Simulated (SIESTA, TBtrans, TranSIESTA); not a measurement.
# Green-function transport: Cu(111) with the stacking steps - + - + -, part 2 of 3

Aim: how much does the transmission of Cu(111) with the stacking steps - + - + - hang on the level of theory, and what does each level cost? The current runs along the third cell vector; the first and last atoms are layers of the leads.

SIESTA 5.4.2, TranSIESTA 5.4.2 and TBtrans 5.4.2; PBE, numerical atomic orbitals (DZP), PseudoDojo norm-conserving files converted to PSML; other levels are named step by step (the session's first sound run).

So far. Step 2 (The electrode): SIESTA lists orbital radii in bohr. The longest on the lead's atoms, 6.29 bohr, is 3.33 Å, so two such orbitals overlap up to 6.66 Å; the nearest atoms of layers two apart are 8.54 Å apart. The projectors of the pseudopotentials let the Hamiltonian reach a little farther than the overlap. Step 3 (Self-consistent junction, 0 V, case PBE, DZP): The open region is not held to a fixed charge; it ends 0.0011 electron over neutrality, which is small.

In doubt: a PseudoDojo file used here is known to give poor structures and forces, which bears on pressures, cells, forces and phonons.

## Step 4: Transmission at zero bias, case PBE, DZP

This step: PBE, numerical atomic orbitals (DZP), PseudoDojo norm-conserving files converted to PSML; open system by non-equilibrium Green functions (TBtrans 5.4.2).

With the Hamiltonian fixed, the transmission follows on an energy grid along the real axis; no further self-consistency is needed.

File TBT.fdf:

```
TS.Voltage 0 eV
%block TBT.k
  20 0 0 0.0
  0 20 0 0.0
  0 0 1 0.0
%endblock TBT.k
%block TBT.Contour.line
  from -1.02 eV to 1.02 eV
  delta 0.04 eV
  method mid-rule
%endblock TBT.Contour.line
TBT.T.Bulk true
TBT.DOS.Gf true
TBT.T.Eig 0
TBT.Elecs.Eta 0.0001 eV
%include DEV.fdf
```

On the command line:

```sh
$ OMP_NUM_THREADS=1 mpirun -n 8 tbtrans TBT.fdf > dzp.tbt0.out
```

The log of the run:

```text
[set-up: chosen lines alone; mixer, timer, moment and ruler lines and repeats of a warning are left out throughout]
                           *  WELCOME TO TBtrans  *
reinit: Reading from file TBT.fdf
reinit: System Label: DEV
tbt: Number of transport k-points = 202
tbt: Electronic temperature (reference)             =  300.0000 K
tbt: No applied bias
tbt:           >> Electrodes <<
tbt: >> Left
tbt:   Chemical shift                               =    0.000000 eV
tbt:   Electronic temperature                       =  300.000000 K
tbt:   Electrode self-energy imaginary Eta          =  0.1000E-03 eV
tbt: >> Right
tbt:   Chemical shift                               =    0.000000 eV
tbt:   Electronic temperature                       =  300.000000 K
tbt:   Electrode self-energy imaginary Eta          =  0.1000E-03 eV
ts:              >> TBtrans contour <<
 Left principal cell is perfect!
 Right principal cell is perfect!
Region (12): [A]-device
  [ 4 -- 15 ]
  [ 1 -- 3 ]
  [ 4 -- 6 ]
  [ 16 -- 18 ]
  [ 13 -- 15 ]
Region (5): [TRI] device region
tbt: [memory] sum of electrode and sparse: 5.655 MB
tbt: Estimated file size of DEV.TBT.nc: 13.569 MB
[...]
Currents (ensure entire Fermi function window):
Left -> Right, V [V] / I [A]:  0.00000     V /  0.00000     A
Left -> Right, V [V] / P [W]:  0.00000     V /  0.00000     W
```

It took 28 s on 8 MPI ranks of INTEL XEON PLATINUM 8581C at 2.30GHz (Emerald Rapids), shared host; peak memory 0.38 GiB.

Numbers from this step:

* transmission at the Fermi level: 0.7726
* open channels of the lead: 0.8022
* conductance: 0.7720 G₀
* conductance per area: 1.04e15 S/m²

One spin. Transmission against energy, zero at the Fermi level:

| energy (eV) | transmission |
| --- | --- |
| -1.000 | 0.542 |
| -0.800 | 0.644 |
| -0.600 | 0.659 |
| -0.400 | 0.657 |
| -0.200 | 0.731 |
| 0.000 | 0.773 |
| 0.200 | 0.763 |
| 0.400 | 0.766 |
| 0.600 | 0.838 |
| 0.680 | 0.846 |
| 0.800 | 0.842 |
| 1.000 | 0.829 |

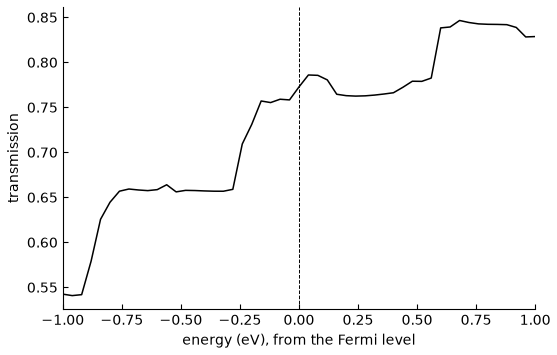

Transmission, plotted against energy.

At the mean Fermi level; k in fractions of b1, b2. Transmission by k, the first 40 of 202 rows:

| k1 | k2 | weight | t |
| --- | --- | --- | --- |
| -0.45 | 1.74e-17 | 0.005 | 0.981 |
| -0.4 | 3.68e-18 | 0.005 | 0.9995 |
| -0.35 | -1.00e-17 | 0.005 | 0.9999 |
| -0.3 | 1.25e-17 | 0.005 | 0.9999 |
| -0.25 | 1.56e-17 | 0.005 | 0.9998 |
| -0.2 | 1.84e-18 | 0.005 | 0.9998 |
| -0.15 | 6.27e-18 | 0.005 | 0.9999 |
| -0.1 | 9.21e-19 | 0.005 | 0.9901 |
| -0.05 | 4.61e-19 | 0.005 | 9.59e-12 |
| 0 | 0 | 0.0025 | 1.16e-12 |
| 0.5 | -3.11e-17 | 0.0025 | 0.2041 |
| -0.45 | 0.05 | 0.005 | 0.7623 |
| -0.4 | 0.05 | 0.005 | 0.9997 |
| -0.35 | 0.05 | 0.005 | 0.9999 |
| -0.3 | 0.05 | 0.005 | 0.9999 |
| -0.25 | 0.05 | 0.005 | 0.9999 |
| -0.2 | 0.05 | 0.005 | 0.9997 |
| -0.15 | 0.05 | 0.005 | 0.9998 |
| -0.1 | 0.05 | 0.005 | 0.9995 |
| -0.05 | 0.05 | 0.005 | 6.39e-8 |
| 0 | 0.05 | 0.005 | 9.59e-12 |
| 0.05 | 0.05 | 0.005 | 9.58e-12 |
| 0.1 | 0.05 | 0.005 | 6.38e-8 |
| 0.15 | 0.05 | 0.005 | 0.9995 |
| 0.2 | 0.05 | 0.005 | 0.9998 |
| 0.25 | 0.05 | 0.005 | 0.9997 |
| 0.3 | 0.05 | 0.005 | 0.9999 |
| 0.35 | 0.05 | 0.005 | 0.9999 |
| 0.4 | 0.05 | 0.005 | 0.9999 |
| 0.45 | 0.05 | 0.005 | 0.9997 |
| 0.5 | 0.05 | 0.005 | 0.7575 |
| -0.45 | 0.1 | 0.005 | 3.89e-5 |
| -0.4 | 0.1 | 0.005 | 0.9717 |
| -0.35 | 0.1 | 0.005 | 0.9999 |
| -0.3 | 0.1 | 0.005 | 0.9997 |
| -0.25 | 0.1 | 0.005 | 0.9999 |
| -0.2 | 0.1 | 0.005 | 0.9998 |
| -0.15 | 0.1 | 0.005 | 0.9995 |
| -0.1 | 0.1 | 0.005 | 0.9999 |
| -0.05 | 0.1 | 0.005 | 0.9995 |

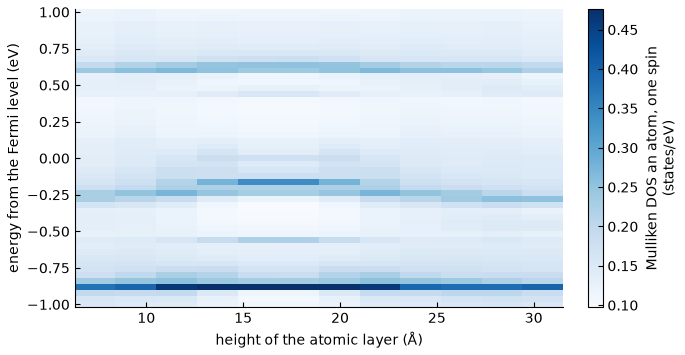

Mulliken DOS an atom, one spin over height of the atomic layer and energy from the Fermi level.

One spin. Open channels of the lead against energy, zero at the Fermi level:

| energy (eV) | open channels of the lead |
| --- | --- |
| -1.000 | 0.617 |
| -0.920 | 0.652 |
| -0.800 | 0.682 |
| -0.720 | 0.712 |
| -0.600 | 0.712 |
| -0.520 | 0.697 |
| -0.400 | 0.727 |
| -0.320 | 0.757 |
| -0.200 | 0.802 |
| -0.120 | 0.802 |
| 0.000 | 0.802 |
| 0.120 | 0.802 |
| 0.200 | 0.787 |
| 0.320 | 0.787 |
| 0.400 | 0.787 |
| 0.480 | 0.817 |
| 0.600 | 0.877 |
| 0.720 | 0.847 |
| 0.800 | 0.847 |
| 0.880 | 0.847 |
| 1.000 | 0.832 |

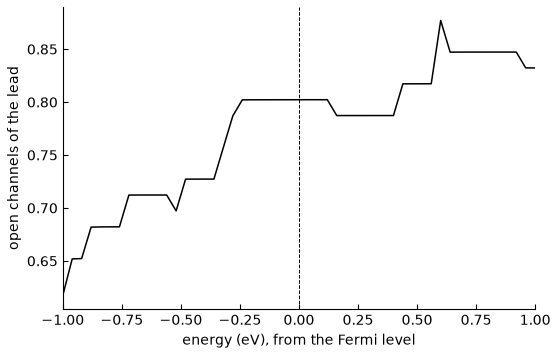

Open channels of the lead, plotted against energy.

One spin; device region. Density of states, device against energy, zero at the Fermi level; read off at these points:

| energy (eV) | density of states, device (states/eV) |
| --- | --- |
| -1.000 | 1.67 |
| -0.880 | 5.21 |
| -0.760 | 2.08 |
| -0.640 | 1.71 |
| -0.560 | 2.02 |
| -0.520 | 1.51 |
| -0.400 | 1.47 |
| -0.280 | 2.29 |
| -0.240 | 2.85 |
| -0.160 | 2.67 |
| -0.040 | 1.83 |
| 0.000 | 1.90 |
| 0.040 | 1.74 |
| 0.160 | 1.47 |
| 0.280 | 1.36 |
| 0.400 | 1.32 |
| 0.520 | 1.51 |
| 0.600 | 3.00 |
| 0.640 | 2.70 |
| 0.760 | 1.70 |
| 0.880 | 1.54 |
| 1.000 | 1.41 |

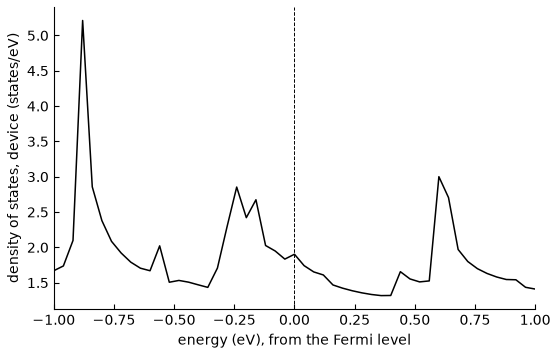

Density of states, device against energy.

The conductance is 0.772 G0. By hand: With G0 = 2e²/h = 77.48 µS, G = 0.772 × 77.48 µS = 59.8 µS, a resistance of 16.7 kΩ a cell. Per area that is a resistance of 9.6e-4 Ω µm², or 0.0361 fΩ m² once the contact resistance of the lead's 0.8022 channels (thermal mean) is taken off.

## Step 5: The junction at zero bias, case basis DZ

This step: PBE, numerical atomic orbitals (DZ), PseudoDojo norm-conserving files converted to PSML; open system by non-equilibrium Green functions (TranSIESTA 5.4.2).

Changed here: basis DZ. A smaller basis is cheaper as a rule and a larger one more complete; the conductance shows what that is worth. The electrode was run again at this level first.

File DEV.fdf:

```
SystemLabel DEV
NumberOfAtoms 18
NumberOfSpecies 1
%block ChemicalSpeciesLabel
  1 29 Cu
%endblock ChemicalSpeciesLabel
LatticeConstant 1.0 Ang
%block LatticeVectors
  2.573869 0.000000 0.000000
  1.286934 2.229036 0.000000
  0.000000 0.000000 37.827990
%endblock LatticeVectors
AtomicCoordinatesFormat Ang
%block AtomicCoordinatesAndAtomicSpecies
  0.000000 0.000000 1.050777 1
  1.286934 0.743012 3.152332 1
  2.573869 1.486024 5.253887 1
  0.000000 0.000000 7.355442 1
  1.286934 0.743012 9.456997 1
  2.573869 1.486024 11.558552 1
  1.286934 0.743012 13.660107 1
  2.573869 1.486024 15.761662 1
  1.286934 0.743012 17.863217 1
  2.573869 1.486024 19.964772 1
  1.286934 0.743012 22.066327 1
  2.573869 1.486024 24.167882 1
  0.000000 0.000000 26.269437 1
  1.286934 0.743012 28.370992 1
  2.573869 1.486024 30.472547 1
  0.000000 0.000000 32.574102 1
  1.286934 0.743012 34.675657 1
  2.573869 1.486024 36.777212 1
%endblock AtomicCoordinatesAndAtomicSpecies
XC.Functional GGA
XC.Authors PBE
PAO.BasisSize DZ
PAO.EnergyShift 0.01 Ry
PAO.SplitNorm 0.15
Mesh.Cutoff 300 Ry
ElectronicTemperature 300 K
Spin non-polarized
MaxSCFIterations 200
SCF.MustConverge true
SCF.DM.Tolerance 0.002
SCF.H.Tolerance 0.03 eV
TS.SCF.DM.Tolerance 0.0001
TS.SCF.H.Tolerance 2.205e-04 Ry
SCF.Mixer.Method Pulay
SCF.Mixer.Weight 0.05
SCF.Mixer.History 10
WriteMullikenPop 1
%block kgrid.MonkhorstPack
  10 0 0 0.0
  0 10 0 0.0
  0 0 2 0.0
%endblock kgrid.MonkhorstPack
%block TS.Elecs
  Left
  Right
%endblock TS.Elecs
%block TS.Elec.Left
  HS ELEC.TSHS
  DM-init bulk
  chemical-potential Left
  semi-inf-direction -A3
  electrode-position 1
  bulk true
  Eta 0.0001 eV
  Out-of-core true
  tbt.Out-of-core false
%endblock TS.Elec.Left
%block TS.Elec.Right
  HS ELEC.TSHS
  DM-init bulk
  chemical-potential Right
  semi-inf-direction +A3
  electrode-position end -1
  bulk true
  Eta 0.0001 eV
  Out-of-core true
  tbt.Out-of-core false
%endblock TS.Elec.Right
%block TS.ChemPots
  Left
  Right
%endblock TS.ChemPots
%block TS.ChemPot.Left
  mu V/2
  contour.eq
    begin
      C-Left
      T-Left
    end
%endblock TS.ChemPot.Left
%block TS.Contour.C-Left
  part circle
  from -130.0 eV + V/2 to -10 kT + V/2
  points 40
  method g-legendre
%endblock TS.Contour.C-Left
%block TS.Contour.T-Left
  part tail
  from prev to inf
  points 10
  method g-fermi
%endblock TS.Contour.T-Left
%block TS.ChemPot.Right
  mu -V/2
  contour.eq
    begin
      C-Right
      T-Right
    end
%endblock TS.ChemPot.Right
%block TS.Contour.C-Right
  part circle
  from -130.0 eV - V/2 to -10 kT - V/2
  points 40
  method g-legendre
%endblock TS.Contour.C-Right
%block TS.Contour.T-Right
  part tail
  from prev to inf
  points 10
  method g-fermi
%endblock TS.Contour.T-Right
TS.Elecs.Neglect.Principal true
TS.Contours.Eq.Pole 2.5 eV
%block TS.Contours.nEq
  neq
%endblock TS.Contours.nEq
%block TS.Contour.nEq.neq
  part line
  from -|V|/2 - 5 kT to |V|/2 + 5 kT
  delta 0.02 eV
  method mid-rule
%endblock TS.Contour.nEq.neq
Diag.ParallelOverK true
SaveElectrostaticPotential true
DM.UseSaveDM true
SolutionMethod transiesta
TS.Voltage 0 eV
TS.SCF.dQ.Converge false
TS.Contours.nEq.Eta 0.005 eV
```

On the command line:

```sh
$ OMP_NUM_THREADS=1 mpirun -n 8 siesta DEV.fdf > dz.scf0.out
```

The log of the run:

```text
[...]
initatomlists: Number of atoms, orbitals, and projectors:     18   288   324
siesta: k-grid: Number of k-points = 116
ts: Voltage                                         =    0.0000 Volts
Attempting to read DM, EDM from TSDE file... Failed...
Attempting to read DM from file... Failed...
InitMesh: MESH = 24 x 24 x 400 = 230400
[...]
iscf     Eharris(eV)        E_KS(eV)     FreeEng(eV)     dDmax    Ef(eV) dHmax(eV)
[...]
ts-scf:   10  -101638.838818  -101638.836869  -101638.836869  0.000236 -1.134130  0.014545
[...]
ts-scf:   12  -101638.841590  -101638.838770  -101638.838770  0.001028 -1.134130  0.004173
ts-q:   228.468    57.464    -0.467    57.464    -0.467 -0.228E-02
ts-scf:   13  -101638.839184  -101638.839010  -101638.839010  0.000081 -1.134130  0.001871
[...]
SCF Convergence by DM+H criterion
max |DM_out - DM_in|         :     0.0000807616
max |H_out - H_in|      (eV) :     0.0018713123
     Q(TS) - Q(dev)          :    -0.0022823349
SCF cycle converged after 13 iterations
Total charge                  [Q]  :    341.99772
Excess charge                [dQ]  : -2.28233E-03
siesta:         Total =  -92822.678231
siesta:         Fermi =      -1.134130
Job completed
```

It took 49 s on 8 MPI ranks; peak memory 1.4 GiB.

The open region is not held to a fixed charge; it ends 0.0023 electron under neutrality, which is small.

## Step 6: T(E) at 0 V, case basis DZ

This step: PBE, numerical atomic orbitals (DZ), PseudoDojo norm-conserving files converted to PSML; open system by non-equilibrium Green functions (TBtrans 5.4.2).

TBT.fdf is that of step 4.

On the command line:

```sh
$ OMP_NUM_THREADS=1 mpirun -n 8 tbtrans TBT.fdf > dz.tbt0.out
```

The log of the run:

```text
[set-up: chosen lines alone; mixer, timer, moment and ruler lines and repeats of a warning are left out throughout]
                           *  WELCOME TO TBtrans  *
reinit: Reading from file TBT.fdf
reinit: System Label: DEV
tbt: Number of transport k-points = 202
tbt: Electronic temperature (reference)             =  300.0000 K
tbt: No applied bias
tbt:           >> Electrodes <<
tbt: >> Left
tbt:   Chemical shift                               =    0.000000 eV
tbt:   Electronic temperature                       =  300.000000 K
[...]
tbt:   Electronic temperature                       =  300.000000 K
tbt:   Electrode self-energy imaginary Eta          =  0.1000E-03 eV
ts:              >> TBtrans contour <<
 Left principal cell is perfect!
 Right principal cell is perfect!
Region (12): [A]-device
  [ 4 -- 15 ]
  [ 1 -- 3 ]
  [ 4 -- 6 ]
  [ 16 -- 18 ]
  [ 13 -- 15 ]
Region (5): [TRI] device region
tbt: [memory] sum of electrode and sparse: 2.703 MB
tbt: Estimated file size of DEV.TBT.nc: 11.447 MB
[...]
Currents (ensure entire Fermi function window):
Left -> Right, V [V] / I [A]:  0.00000     V /  0.00000     A
Left -> Right, V [V] / P [W]:  0.00000     V /  0.00000     W
```

It took 19 s on 8 MPI ranks; peak memory 0.35 GiB.

One spin. The transmission by energy, zero at the Fermi level:

| energy (eV) | transmission |
| --- | --- |
| -1.000 | 0.637 |
| -0.800 | 0.662 |
| -0.600 | 0.672 |
| -0.400 | 0.750 |
| -0.200 | 0.777 |
| 0.000 | 0.782 |
| 0.200 | 0.782 |
| 0.400 | 0.820 |
| 0.600 | 0.866 |
| 0.800 | 0.894 |
| 1.000 | 0.900 |

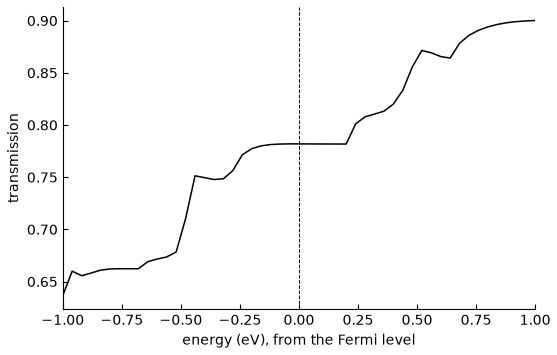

Transmission against energy.

The conductance is 0.782 G0, 1.3 % over that of the case PBE, DZP. Per area that is a resistance of 9.5e-4 Ω µm².

## Step 7: Self-consistent junction, 0 V, case basis TZP, energy shift 0.002 Ry

This step: PBE, numerical atomic orbitals (TZP), PseudoDojo norm-conserving files converted to PSML; open system by non-equilibrium Green functions (TranSIESTA 5.4.2).

Changed here: basis TZP, energy shift 0.002 Ry. A smaller basis is cheaper as a rule and a larger one more complete; the conductance shows what that is worth. The electrode was run again at this level first.

Changes to DEV.fdf since step 5:

```diff
@@ -35,4 +35,4 @@
 XC.Authors PBE
-PAO.BasisSize DZ
-PAO.EnergyShift 0.01 Ry
+PAO.BasisSize TZP
+PAO.EnergyShift 0.002 Ry
 PAO.SplitNorm 0.15
```

On the command line:

```sh
$ OMP_NUM_THREADS=1 mpirun -n 8 siesta DEV.fdf > long.scf0.out
```

The log of the run:

```text
[...]
initatomlists: Number of atoms, orbitals, and projectors:     18   450   324
siesta: k-grid: Number of k-points = 116
ts: Voltage                                         =    0.0000 Volts
Attempting to read DM, EDM from TSDE file... Failed...
Attempting to read DM from file... Failed...
InitMesh: MESH = 24 x 24 x 400 = 230400
[...]
iscf     Eharris(eV)        E_KS(eV)     FreeEng(eV)     dDmax    Ef(eV) dHmax(eV)
[...]
ts-scf:   47  -101599.742490  -101599.743305  -101599.743305  0.000242 -3.800926  0.000572
[...]
ts-scf:   49  -101599.743896  -101599.743488  -101599.743488  0.000155 -3.800926  0.000940
ts-q:   227.577    56.576     0.426    56.576     0.424  0.358E-02
ts-scf:   50  -101599.742526  -101599.743014  -101599.743014  0.000071 -3.800926  0.000072
[...]
SCF Convergence by DM+H criterion
max |DM_out - DM_in|         :     0.0000709122
max |H_out - H_in|      (eV) :     0.0000717292
     Q(TS) - Q(dev)          :     0.0035827891
SCF cycle converged after 50 iterations
Total charge                  [Q]  :    342.00358
Excess charge                [dQ]  :  3.58279E-03
siesta:         Total =  -92865.458919
siesta:         Fermi =      -3.800926
Job completed
```

Run time: 7.7 min. Hardware: 8 MPI ranks; peak memory 2.3 GiB.

The open region is not held to a fixed charge; it ends 0.0036 electron over neutrality, which is small.

## Step 8: Transmission at zero bias, case basis TZP, energy shift 0.002 Ry

This step: PBE, numerical atomic orbitals (TZP), PseudoDojo norm-conserving files converted to PSML; open system by non-equilibrium Green functions (TBtrans 5.4.2).

TBT.fdf is that of step 6.

On the command line:

```sh
$ OMP_NUM_THREADS=1 mpirun -n 8 tbtrans TBT.fdf > long.tbt0.out
```

The log of the run:

```text
[set-up: chosen lines alone; mixer, timer, moment and ruler lines and repeats of a warning are left out throughout]
                           *  WELCOME TO TBtrans  *
reinit: Reading from file TBT.fdf
reinit: System Label: DEV
tbt: Number of transport k-points = 202
tbt: Electronic temperature (reference)             =  300.0000 K
tbt: No applied bias
tbt:           >> Electrodes <<
tbt: >> Left
tbt:   Chemical shift                               =    0.000000 eV
tbt:   Electronic temperature                       =  300.000000 K
[...]
Overlap          :  S(59,12834)|@R=2 =   0.00
 Right principal cell is extending out with 96 elements:
    Atom 1 connects with atom 3
    Orbital 9 connects with orbital 59
    Hamiltonian value: |H(9,23684)|@R=-2 =  0.411E-05 eV
    Overlap          :  S(9,23684)|@R=-2 =   0.00
Region (12): [A]-device
  [ 4 -- 15 ]
  [ 1 -- 3 ]
  [ 4 -- 7 ]
  [ 16 -- 18 ]
  [ 12 -- 15 ]
Region (4): [TRI] device region
tbt: [memory] sum of electrode and sparse: 16.947 MB
tbt: Estimated file size of DEV.TBT.nc: 17.816 MB
[...]
Currents (ensure entire Fermi function window):
Left -> Right, V [V] / I [A]:  0.00000     V /  0.00000     A
Left -> Right, V [V] / P [W]:  0.00000     V /  0.00000     W
```

Elapsed: 61 s, on 8 MPI ranks; peak memory 0.48 GiB.

One spin. The transmission by energy, zero at the Fermi level:

| energy (eV) | transmission |
| --- | --- |
| -1.000 | 0.542 |
| -0.800 | 0.646 |
| -0.600 | 0.659 |
| -0.400 | 0.659 |
| -0.200 | 0.736 |
| 0.000 | 0.776 |
| 0.200 | 0.769 |
| 0.400 | 0.767 |
| 0.600 | 0.867 |
| 0.640 | 0.875 |
| 0.800 | 0.846 |
| 1.000 | 0.830 |

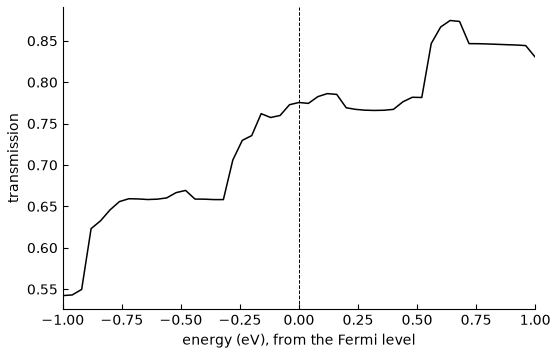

Transmission against energy.

The conductance is 0.774 G0, within 0.5 % of that of the case PBE, DZP. Per area that is a resistance of 9.6e-4 Ω µm², or 0.0339 fΩ m² once the contact resistance of the lead's 0.8022 channels (thermal mean) is taken off.

## Step 9: Self-consistent junction, 0 V, case basis TZP

This step: PBE, numerical atomic orbitals (TZP), PseudoDojo norm-conserving files converted to PSML; open system by non-equilibrium Green functions (TranSIESTA 5.4.2).

Changed here: basis TZP. A smaller basis is cheaper as a rule and a larger one more complete; the conductance shows what that is worth. The electrode was run again at this level first.

Changes to DEV.fdf since step 7:

```diff
@@ -36,3 +36,3 @@
 PAO.BasisSize TZP
-PAO.EnergyShift 0.002 Ry
+PAO.EnergyShift 0.01 Ry
 PAO.SplitNorm 0.15
```

On the command line:

```sh
$ OMP_NUM_THREADS=1 mpirun -n 8 siesta DEV.fdf > tzp.scf0.out
```

The log of the run:

```text
[...]
initatomlists: Number of atoms, orbitals, and projectors:     18   450   324
siesta: k-grid: Number of k-points = 116
ts: Voltage                                         =    0.0000 Volts
Attempting to read DM, EDM from TSDE file... Failed...
Attempting to read DM from file... Failed...
InitMesh: MESH = 24 x 24 x 400 = 230400
[...]
iscf     Eharris(eV)        E_KS(eV)     FreeEng(eV)     dDmax    Ef(eV) dHmax(eV)
[...]
ts-scf:   37  -101590.886412  -101590.891924  -101590.891924  0.000476 -2.595347  0.005285
[...]
ts-scf:   39  -101590.892218  -101590.892672  -101590.892672  0.000148 -2.595347  0.001051
ts-q:   227.785    56.785     0.216    56.785     0.216  0.103E-02
ts-scf:   40  -101590.892806  -101590.892751  -101590.892751  0.000041 -2.595347  0.001041
[...]
SCF Convergence by DM+H criterion
max |DM_out - DM_in|         :     0.0000410734
max |H_out - H_in|      (eV) :     0.0010405968
     Q(TS) - Q(dev)          :     0.0010342125
SCF cycle converged after 40 iterations
Total charge                  [Q]  :    342.00103
Excess charge                [dQ]  :  1.03421E-03
siesta:         Total =  -92852.066828
siesta:         Fermi =      -2.595347
Job completed
```

Wall time 5.1 min (8 MPI ranks); peak memory 1.8 GiB.

The open region is not held to a fixed charge; it ends 0.0010 electron over neutrality, which is small.

[end of part 2 of 3]

[Logs are printed without paths, hosts, clocks, repeated set-up lines and the standing remarks that a program may print on its own settings, such as how far it seeks lower states.]

[Hosts, paths, dates, database ids (printed as entryN), source tags and the programs' standing remarks are cut or masked in the printed files.]

[The hand estimate by Mott's formula is printed only where it lies within 25 % of the full integral.]
